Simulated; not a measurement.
# One shape, several levels: [H2PO2]− (SMILES O=[PH2][O-])

We compute a comparison of 6 runs (B2PLYP/STO-3G, PBE0/STO-3G, UPBE/STO-3G, UPBE0/STO-3G, revPBE/STO-3G, UMP2/STO-3G) of [H2PO2]−. 

The calculation is run with an electronic-structure code.

## Step 1: The molecule

[H2PO2]− has 5 atoms, charge -1, and is taken as a singlet. As SMILES, `O=[PH2][O-]`. The P2–O1 distance was set to 1.848 Å, away from the relaxed value.

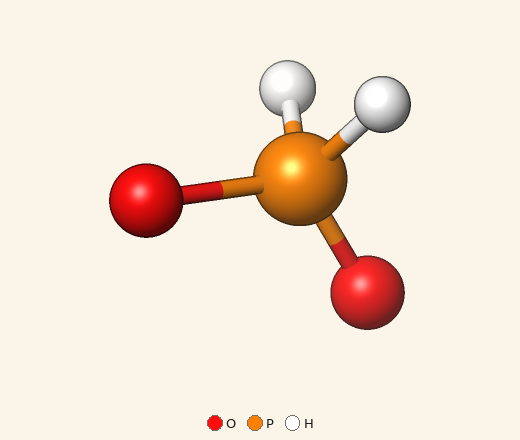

Viewed from a chosen angle; oxygen red, phosphorus orange, hydrogen white.

## Step 2: The energy at B2PLYP/STO-3G (run 1)

The input, run.yaml:

```yaml
basis:
  gaussian:
    orbitals: STO-3G
crystal:
  periodic: [false, false, false]
  atoms:
    - {symbol: O, position_ang: [-0.718172, 0.529918, 1.664321]}
    - {symbol: P, position_ang: [0.023990, -0.029410, 0.067110]}
    - {symbol: O, position_ang: [1.087130, -1.056140, 0.105400]}
    - {symbol: H, position_ang: [-0.993470, -0.417790, -0.831230]}
    - {symbol: H, position_ang: [0.452100, 1.085290, -0.686190]}
hamiltonian:
  xc: {name: B2PLYP}
correlation:
  frozen_orbitals: {H: 0, O: 1, P: 5}
total_charge: -1
accuracy: high
```

On the command line:

```sh
$ dft run run.yaml --threads 1 --pin off --max-ram 2610MiB --events-out events.jsonl --progress --plain --runs-dir runs
```

The program printed:

```text
Warning: RAYON_NUM_THREADS=1 ignored (pool sized by the plan → 1); use --threads N
Functional definition: B2PLYP
  name "B2PLYP"
  parameter a = 0.53
  parameter c = 0.27
  exchange = (1 - a)*b88_x + a*exact_x
  correlation = (1 - c)*lyp_c + c*(mp2_os + mp2_ss)
386 factors; integrals over basis functions are off by at most 2.5e-8 eV
mean field evaluation 1: about -13225.0541 eV, gradient 4.2e1 eV
mean field evaluation 2: about -13225.0755 eV, gradient 4.2e1 eV
mean field evaluation 4: about -13232.2594 eV, gradient 1.1e1 eV
mean field evaluation 8: about -13232.6908 eV, gradient 1.5e-1 eV
mean field evaluation 16: about -13232.6911 eV, gradient 4.8e-6 eV
mean field -13232.69107456 eV, -486.2924275501 hartree, gradient 2.4e-8 eV, S^2 0.000000; 0 other end points of the search recorded, 0 dependent functions left out
7 core orbitals not correlated: weight in the atoms' cores, before any rotation towards them, 1.000 or more for the frozen orbitals, at most 0.000 for the correlated occupied ones
reference -13232.69108894 eV, -486.2924280785 hartree; 10, 10 occupied and 4, 4 virtual orbitals, 386 factors
second order -4.20010139 eV of doubles, -0.00000000 eV of singles
Total energy: -13233.82511632 eV, -486.3341028159 hartree
```

It took 1.8 s on 1 thread of Arm Neoverse V1, shared host; peak memory 0.1 GiB.

## Step 3: A single-point energy at PBE0/STO-3G (run 2)

run.yaml, as its differences from that of step 2:

```diff
@@ -1,4 +1 @@
-basis:
-  gaussian:
-    orbitals: STO-3G
 crystal:
@@ -11,7 +8,8 @@
     - {symbol: H, position_ang: [0.452100, 1.085290, -0.686190]}
+basis:
+  gaussian:
+    orbitals: STO-3G
+accuracy: high
+total_charge: -1
 hamiltonian:
-  xc: {name: B2PLYP}
-correlation:
-  frozen_orbitals: {H: 0, O: 1, P: 5}
-total_charge: -1
-accuracy: high
+  xc: pbe0
```

On the command line:

```sh
$ dft run run.yaml --threads 1 --pin off --max-ram 2610MiB --events-out events.jsonl --progress --plain --runs-dir runs
```

The program printed:

```text
Warning: RAYON_NUM_THREADS=1 ignored (pool sized by the plan → 1); use --threads N
Functional definition: PBE0
  name "PBE0"
  parameter a = 0.25
  parameter kappa = 0.804
  parameter beta = 0.06672455060314922
  exchange = (1 - a)*pbe_x(kappa = kappa, mu = beta*pi^2/3) + a*exact_x
  correlation = pbe_c(beta = beta)
386 factors; integrals over basis functions are off by at most 2.5e-8 eV
mean field evaluation 1: about -13229.3974 eV, gradient 4.3e1 eV
mean field evaluation 2: about -13153.7015 eV, gradient 1.7e2 eV
mean field evaluation 4: about -13235.9276 eV, gradient 1.4e1 eV
mean field evaluation 8: about -13236.6752 eV, gradient 2.2e-1 eV
mean field evaluation 16: about -13236.6755 eV, gradient 3.1e-6 eV
mean field -13236.67545012 eV, -486.4388506510 hartree, gradient 5.7e-8 eV, S^2 0.000000; 0 other end points of the search recorded, 0 dependent functions left out
reference -13236.67545112 eV, -486.4388506879 hartree; 17, 17 occupied and 4, 4 virtual orbitals, 386 factors
Total energy: -13236.67545112 eV, -486.4388506879 hartree
```

Run time: 1.2 s. Hardware: 1 thread of Arm Neoverse V1, shared host; peak memory 0.095 GiB.

Runs 3 to 5 aren't shown in full; the table further down has their settings and results.

## Step 4: A single-point energy at UMP2/STO-3G (run 6)

The input, in.yaml:

```yaml
crystal:
  periodic: [false, false, false]
  atoms:
    - {symbol: O, position_ang: [-0.718172, 0.529918, 1.664321]}
    - {symbol: P, position_ang: [0.023990, -0.029410, 0.067110]}
    - {symbol: O, position_ang: [1.087130, -1.056140, 0.105400]}
    - {symbol: H, position_ang: [-0.993470, -0.417790, -0.831230]}
    - {symbol: H, position_ang: [0.452100, 1.085290, -0.686190]}
basis:
  gaussian:
    orbitals: STO-3G
total_charge: -1
magnetization:
  spin_polarized: true
  initial_magnetization: 0
correlation:
  method: mp2
  frozen_orbitals: {H: 0, O: 1, P: 5}
accuracy: high
```

On the command line:

```sh
$ dft run in.yaml --threads 1 --pin off --max-ram 2610MiB --events-out events.jsonl --progress --plain --runs-dir runs
```

The program printed (excerpt; [...] marks lines left out):

```text
Warning: RAYON_NUM_THREADS=1 ignored (pool sized by the plan → 1); use --threads N
Functional definition: HF
  name "HF"
[...]
386 factors; integrals over basis functions are off by at most 2.5e-8 eV
[...]
mean field -13208.28502621 eV, -485.3955218162 hartree, gradient 1.2e-8 eV, S^2 0.000000; 5 other end points of the search recorded, 0 dependent functions left out
7 core orbitals not correlated: weight in the atoms' cores, before any rotation towards them, 1.000 or more for the frozen orbitals, at most 0.000 for the correlated occupied ones
reference -13208.28502621 eV, -485.3955218162 hartree; 10, 10 occupied and 4, 4 virtual orbitals, 386 factors
second order -2.63220736 eV of doubles, -0.00000000 eV of singles
Total energy: -13210.91723358 eV, -485.4922536526 hartree
```

Run time: 0.26 s. Hardware: 1 thread of Arm Neoverse V1, shared host.

## Step 5: All runs side by side

```
run          level  frozen core orbitals  energy (Eh)  wall time
  1  B2PLYP/STO-3G                     7  -486.334103      1.8 s
  2    PBE0/STO-3G                     –  -486.438851      1.2 s
  3    UPBE/STO-3G                     –  -486.382979      1.9 s
  4   UPBE0/STO-3G                     –  -486.438851        2 s
  5  revPBE/STO-3G                     –  -486.613119      1.2 s
  6    UMP2/STO-3G                     7  -485.492254     0.26 s
```

## Step 6: What came out

| quantity | value |
| --- | --- |
| run 6: total energy | -485.49225 Eh |
| run 6: correlation energy (7 core orbitals frozen) | -96.7 mEh |

In words: Totals of different functionals can't be ranked against each other. In runs 1, 2, 3, 4, 5, 6 the basis is minimal, so dipoles, gaps and forces are rough. All runs together took 8.3 s, the longest 2 s.
